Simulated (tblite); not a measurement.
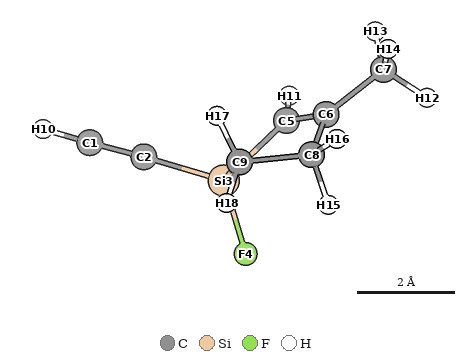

**Figure 1.** The starting structure (ball-and-stick view, seen at a tilt; atoms are numbered from 1 in the order of the input).

## Geometry relaxation, with input and output: C$_{7}$H$_{9}$FSi

The run: geometry relaxation of C$_{7}$H$_{9}$FSi. Method and program: GFN2-xTB geometry optimisation, gas phase (tblite 0.8.0).

It belongs to a series of runs on one base structure; here: H on Si replaced by ethynyl.

## What the program printed
```
step      E/eV     max force
  0    -706.57924    2.680
  1    -706.73493    3.173
  2    -706.70112    4.394
  3    -706.83130    0.963
  4    -706.87295    0.800
  5    -706.93497    1.582
  6    -706.96774    0.908
  7    -706.99412    0.474
  8    -707.02148    0.665
  9    -707.04343    0.758
 10    -707.05491    0.359
 11    -707.06325    0.231
 12    -707.07268    0.490
 13    -707.08275    0.582
 14    -707.09056    0.325
 15    -707.09604    0.216
 16    -707.10196    0.364
 17    -707.11093    0.635
 18    -707.12174    0.664
 19    -707.13064    0.371
 20    -707.13672    0.173
 21    -707.14160    0.335
 22    -707.14784    0.493
 23    -707.15565    0.431
 24    -707.16224    0.234
 25    -707.16618    0.136
 26    -707.16877    0.159
 27    -707.17154    0.165
 28    -707.17471    0.196
 29    -707.17765    0.142
 30    -707.18002    0.134
 31    -707.18214    0.148
 32    -707.18446    0.140
 33    -707.18707    0.139
 34    -707.18960    0.174
 35    -707.19182    0.154
 36    -707.19358    0.135
 37    -707.19507    0.090
 38    -707.19642    0.107
 39    -707.19791    0.160
 40    -707.19951    0.134
 41    -707.20115    0.084
 42    -707.20238    0.087
 43    -707.20347    0.118
 44    -707.20473    0.113
 45    -707.20626    0.097
 46    -707.20778    0.076
 47    -707.20898    0.081
 48    -707.20987    0.092
 49    -707.21077    0.085
 50    -707.21183    0.084
 51    -707.21314    0.118
 52    -707.21375    0.089
 53    -707.21410    0.041
 54    -707.21434    0.035
 55    -707.21465    0.072
 56    -707.21498    0.081
 57    -707.21530    0.047
 58    -707.21557    0.047
 59    -707.21584    0.059
 60    -707.21614    0.083
 61    -707.21650    0.067
 62    -707.21683    0.048
 63    -707.21719    0.046
 64    -707.21769    0.096
 65    -707.21842    0.121
 66    -707.21927    0.086
 67    -707.22005    0.065
 68    -707.22070    0.071
 69    -707.22137    0.100
 70    -707.22201    0.102
 71    -707.22253    0.068
 72    -707.22305    0.050
 73    -707.22366    0.074
 74    -707.22441    0.098
 75    -707.22523    0.094
 76    -707.22600    0.062
 77    -707.22654    0.047
 78    -707.22693    0.089
 79    -707.22730    0.040
 80    -707.22765    0.047
 81    -707.22805    0.039
 82    -707.22841    0.059
 83    -707.22872    0.047
 84    -707.22892    0.041
 85    -707.22907    0.031
 86    -707.22921    0.033
 87    -707.22937    0.029
 88    -707.22947    0.031
 89    -707.22955    0.023
 90    -707.22963    0.023
 91    -707.22976    0.031
 92    -707.22994    0.037
 93    -707.23013    0.029
 94    -707.23025    0.035
 95    -707.23035    0.027
 96    -707.23044    0.028
 97    -707.23066    0.037
 98    -707.23085    0.041
 99    -707.23117    0.043
100    -707.23155    0.036
101    -707.23105    0.125
102    -707.23211    0.056
103    -707.23242    0.024
104    -707.23071    0.205
105    -707.23293    0.024
106    -707.23322    0.025
107    -707.22109    0.351
108    -707.23345    0.020
109    -707.23362    0.018
110    -707.22683    0.285
111    -707.23387    0.020
112    -707.23405    0.016
113    -707.23254    0.143
114    -707.23431    0.015
115    -707.23444    0.017
116    -707.23451    0.048
117    -707.23462    0.025
118    -707.23467    0.023
119    -707.23493    0.027
120    -707.23502    0.026
121    -707.23508    0.022
122    -707.23529    0.027
123    -707.23547    0.032
124    -707.23571    0.033
125    -707.23590    0.031
126    -707.23609    0.026
127    -707.23630    0.040
128    -707.23653    0.030
129    -707.23672    0.044
130    -707.23690    0.025
131    -707.23699    0.029
132    -707.23707    0.029
133    -707.23716    0.026
134    -707.23734    0.032
135    -707.23760    0.032
136    -707.23796    0.044
137    -707.23843    0.057
138    -707.23899    0.042
139    -707.23943    0.049
140    -707.23961    0.068
141    -707.23999    0.090
142    -707.24023    0.027
143    -707.24050    0.028
144    -707.24065    0.027
145    -707.24084    0.030
146    -707.24099    0.034
147    -707.24112    0.032
148    -707.24131    0.031
149    -707.24150    0.028
150    -707.24175    0.031
151    -707.24188    0.032
152    -707.24205    0.024
153    -707.24212    0.023
154    -707.24218    0.025
155    -707.24223    0.024
156    -707.24227    0.015
157    -707.24230    0.010
```

## Trajectory as extended XYZ (Å, eV, eV/Å), 6 of the 158 frames kept, from step=0 to step=157
```
18
Properties=species:S:1:pos:R:3:forces:R:3 step=0 energy=-706.57924
C     3.6987    1.2592   -1.0515   -0.0600   0.0240   0.0770
C     2.7432    0.7259   -0.5507    1.7140   0.7710  -0.5140
Si    1.3579   -0.0710    0.2476   -0.7010   0.0250   0.4690
F     1.6319   -0.6788    1.7498    0.0690   0.1090  -0.5120
C    -0.1872    1.0024    0.2543    1.3120  -0.0690   0.2820
C    -1.1766    0.1863   -0.0673   -1.2220   1.8990   0.0890
C    -2.5976    0.6895   -0.1721    0.2120  -0.8720  -0.4570
C    -0.8058   -1.2067   -0.2740   -0.8660  -2.5100   0.3660
C     0.5535   -1.3353   -0.9284    0.7710   0.5010   0.6180
H     4.5181    1.7552   -1.4902   -0.0510  -0.0530  -0.0340
H    -0.2533    2.0574    0.4555   -0.2250  -0.0810  -0.0170
H    -3.1316    0.4512    0.7605    0.0510   0.1950  -0.4110
H    -2.6091    1.7694   -0.3737   -0.1160  -0.5070   0.1610
H    -3.0507    0.1213   -1.0094   -0.1620   0.5350   0.4700
H    -0.6565   -1.6396    0.7588   -0.6380  -0.0600  -0.8430
H    -1.5877   -1.7979   -0.8064    0.3170   0.3140   0.3790
H     0.5422   -0.9473   -1.9589    0.0770  -0.5560   0.3780
H     1.0019   -2.3351   -0.8203   -0.4830   0.3350  -0.5020
18
Properties=species:S:1:pos:R:3:forces:R:3 step=31 energy=-707.18214
C     3.8616    1.3502   -1.0950    0.1320   0.0510  -0.0410
C     2.8607    0.8339   -0.6793   -0.0580  -0.0670   0.1190
Si    1.4250    0.0311    0.1617    0.0070  -0.0180  -0.0450
F     2.0248   -0.4545    1.5959   -0.0360   0.0200   0.0160
C    -0.1819    0.9806    0.2662    0.0320   0.0030   0.0450
C    -1.2224    0.2108   -0.0607    0.0430   0.0090   0.0200
C    -2.6446    0.6593   -0.1257    0.0240   0.0050   0.0170
C    -0.9299   -1.2365   -0.3555    0.0230  -0.0610  -0.0220
C     0.5501   -1.3989   -0.7348   -0.0230   0.0010  -0.0320
H     4.7407    1.7962   -1.4676   -0.0840  -0.0110  -0.0370
H    -0.3009    2.0170    0.5307   -0.0360   0.0590  -0.0190
H    -3.1811    0.3450    0.7689   -0.0260  -0.0680   0.0130
H    -2.7112    1.7407   -0.1928    0.0130   0.0700   0.0030
H    -3.1390    0.2177   -0.9899   -0.0290   0.0160   0.0230
H    -1.1283   -1.8182    0.5534   -0.0670   0.0510  -0.0940
H    -1.5966   -1.6088   -1.1389    0.0630  -0.0400   0.0350
H     0.6570   -1.2590   -1.8104    0.0030  -0.0660  -0.0160
H     0.9072   -2.4002   -0.5028    0.0180   0.0450   0.0160
18
Properties=species:S:1:pos:R:3:forces:R:3 step=63 energy=-707.21719
C     3.8340    1.3375   -1.1765    0.0330   0.0120  -0.0300
C     2.8772    0.8094   -0.6783   -0.0280  -0.0070   0.0190
Si    1.4295    0.0511    0.1799    0.0040  -0.0080  -0.0210
F     1.9883   -0.3282    1.6616   -0.0040  -0.0020   0.0070
C    -0.1746    1.0034    0.2347    0.0040   0.0010   0.0380
C    -1.2100    0.2307   -0.0973    0.0020   0.0080   0.0190
C    -2.6415    0.6546   -0.0567    0.0040  -0.0100  -0.0140
C    -0.9279   -1.1959   -0.4855   -0.0050  -0.0170  -0.0090
C     0.5828   -1.4456   -0.6328    0.0020   0.0060  -0.0290
H     4.6736    1.7911   -1.6202   -0.0140  -0.0100  -0.0110
H    -0.3108    2.0312    0.5270    0.0040   0.0140   0.0190
H    -3.1473    0.1348    0.7586   -0.0210   0.0330  -0.0080
H    -2.7287    1.7270    0.1033   -0.0080  -0.0350   0.0080
H    -3.1540    0.3883   -0.9807    0.0210   0.0160  -0.0110
H    -1.3470   -1.8486    0.2855    0.0010  -0.0040   0.0100
H    -1.4519   -1.4291   -1.4152   -0.0300  -0.0260  -0.0160
H     0.8347   -1.5052   -1.6908    0.0400   0.0070   0.0110
H     0.8648   -2.4000   -0.1930   -0.0070   0.0200   0.0160
18
Properties=species:S:1:pos:R:3:forces:R:3 step=94 energy=-707.23025
C     3.7207    1.2793   -1.3373   -0.0010   0.0080  -0.0060
C     2.8149    0.8197   -0.6957   -0.0030   0.0010  -0.0070
Si    1.4334    0.0761    0.2784    0.0040  -0.0100   0.0030
F     2.0789   -0.2670    1.7318   -0.0120   0.0000   0.0040
C    -0.1928    0.9840    0.3807    0.0060  -0.0080   0.0020
C    -1.2019    0.2314   -0.0616   -0.0050  -0.0090   0.0180
C    -2.6333    0.6576   -0.0859   -0.0030   0.0190   0.0020
C    -0.8930   -1.1588   -0.5510   -0.0140  -0.0110   0.0010
C     0.6193   -1.4454   -0.5213   -0.0140  -0.0150  -0.0040
H     4.5150    1.6838   -1.8958    0.0080   0.0120  -0.0020
H    -0.3578    1.9841    0.7475    0.0160  -0.0050  -0.0010
H    -3.2410   -0.0213    0.5139    0.0180   0.0140  -0.0270
H    -2.7431    1.6657    0.3067   -0.0160  -0.0090  -0.0030
H    -3.0199    0.6354   -1.1054    0.0090  -0.0160   0.0140
H    -1.4279   -1.8726    0.0832    0.0020   0.0150  -0.0190
H    -1.2927   -1.2789   -1.5622    0.0120   0.0040   0.0180
H     0.9908   -1.6046   -1.5322   -0.0140  -0.0060   0.0090
H     0.8218   -2.3621    0.0298    0.0080   0.0170  -0.0010
18
Properties=species:S:1:pos:R:3:forces:R:3 step=126 energy=-707.23609
C     3.5979    1.2967   -1.4738   -0.0160  -0.0080   0.0020
C     2.7498    0.8133   -0.7727    0.0150   0.0030   0.0000
Si    1.4530    0.0620    0.3098   -0.0090  -0.0040  -0.0120
F     2.1870   -0.2226    1.7332   -0.0100   0.0090  -0.0160
C    -0.1793    0.9529    0.4597   -0.0040   0.0010   0.0010
C    -1.1806    0.2291   -0.0440    0.0040   0.0010   0.0060
C    -2.6102    0.6600   -0.0860    0.0000   0.0010   0.0010
C    -0.8509   -1.1117   -0.6448   -0.0040  -0.0020   0.0010
C     0.6110   -1.5029   -0.3680    0.0000  -0.0140   0.0030
H     4.3424    1.7176   -2.0873   -0.0120   0.0000   0.0100
H    -0.3524    1.9291    0.8815    0.0160   0.0120   0.0170
H    -3.2608   -0.1359    0.2752    0.0010   0.0070  -0.0080
H    -2.7721    1.5485    0.5192    0.0170   0.0100  -0.0080
H    -2.8997    0.8854   -1.1133   -0.0080  -0.0210   0.0030
H    -1.5407   -1.8628   -0.2511    0.0090  -0.0190  -0.0130
H    -1.0301   -1.0561   -1.7228    0.0120   0.0100   0.0070
H     1.0794   -1.8979   -1.2671   -0.0110   0.0070   0.0110
H     0.6476   -2.2984    0.3760   -0.0010   0.0060  -0.0070
18
Properties=species:S:1:pos:R:3:forces:R:3 step=157 energy=-707.24230
C     3.5319    1.3185   -1.4919    0.0080   0.0030  -0.0050
C     2.7236    0.8033   -0.7672    0.0040  -0.0010   0.0000
Si    1.4588    0.0297    0.3361   -0.0040  -0.0020  -0.0010
F     2.2160   -0.2595    1.7447    0.0020  -0.0020   0.0020
C    -0.1679    0.9268    0.5049   -0.0040   0.0030   0.0010
C    -1.1648    0.2309   -0.0445   -0.0020  -0.0010   0.0050
C    -2.5922    0.6654   -0.0873   -0.0090   0.0030   0.0000
C    -0.8269   -1.0825   -0.6999    0.0030  -0.0080   0.0000
C     0.6002   -1.5256   -0.3395    0.0000  -0.0050  -0.0040
H     4.2465    1.7664   -2.1210    0.0000  -0.0020   0.0000
H    -0.3368    1.8871    0.9637   -0.0010   0.0040   0.0030
H    -3.2183   -0.0420    0.4571    0.0020  -0.0010   0.0010
H    -2.7156    1.6518    0.3529    0.0000  -0.0040  -0.0020
H    -2.9465    0.6915   -1.1179   -0.0010   0.0010   0.0020
H    -1.5612   -1.8416   -0.4180   -0.0020   0.0050  -0.0020
H    -0.9123   -0.9475   -1.7826    0.0070  -0.0010   0.0020
H     1.0927   -1.9731   -1.1996   -0.0010   0.0020  -0.0020
H     0.5640   -2.2932    0.4336   -0.0010   0.0060   0.0010
```

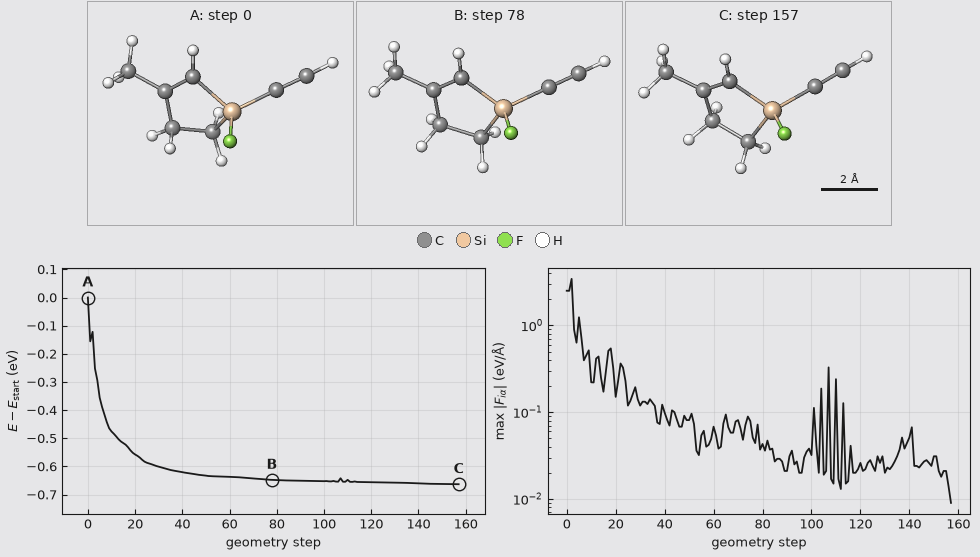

**Figure 2.** Frames of the relaxation (ball-and-stick view, seen at an oblique angle) above the curves, on which the letters mark them (steps are counted from 0).

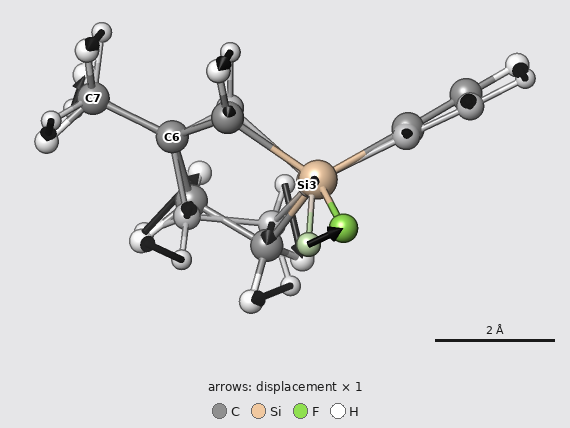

**Figure 3.** Start (faint) and end (solid) with the displacements as black arrows, at true length (ball-and-stick view, seen at an oblique angle). The two geometries are laid on each other by the best rigid fit. H15 moves most after the best rigid fit: 1.53 Å. Largest moves by element: H 1.53 Å, F 0.69 Å, C 0.61 Å, Si 0.16 Å. Among the contacts that change: C2–Si3 1.786 → 1.848 Å, C6–C8 1.456 → 1.506 Å, C8–H15 1.130 → 1.093 Å, C8–C9 1.514 → 1.537 Å. Among the angles that change: Si3–C9–C8 93.2° → 105.5°, C2–Si3–F4 116.4° → 105.8°, H17–C9–H18 114.6° → 106.6°. Over 157 geometry steps the energy falls by 0.663 eV. Largest force component: 2.5 eV/Å at the start, 0.009 eV/Å at the end. (Atoms are counted from 1 in the order of the input.)

The run was set up as follows.

## Input file
```
{"job": {"kind": "relax", "xc": "GFN2-xTB", "basis": "xTB"}, "charge": 0, "multiplicity": 1}
C      3.698700     1.259200    -1.051500
C      2.743200     0.725900    -0.550700
Si     1.357900    -0.071000     0.247600
F      1.631900    -0.678800     1.749800
C     -0.187200     1.002400     0.254300
C     -1.176600     0.186300    -0.067300
C     -2.597600     0.689500    -0.172100
C     -0.805800    -1.206700    -0.274000
C      0.553500    -1.335300    -0.928400
H      4.518100     1.755200    -1.490200
H     -0.253300     2.057400     0.455500
H     -3.131600     0.451200     0.760500
H     -2.609100     1.769400    -0.373700
H     -3.050700     0.121300    -1.009400
H     -0.656500    -1.639600     0.758800
H     -1.587700    -1.797900    -0.806400
H      0.542200    -0.947300    -1.958900
H      1.001900    -2.335100    -0.820300
```

The first line tells a small driver script what to run in tblite; the rest is the geometry in Å.

Run as:
```bash
OMP_NUM_THREADS=1 python <driver script> task.json out
```

## Key numbers

- outcome: converged
- total energy: −707.2423 eV
- hardware: 1 CPU thread, shared host
- wall time: 2.3 s
- peak memory: 0.18 GiB

Hardware: one thread of Intel Xeon Platinum 8259CL. The machine was shared with other jobs.
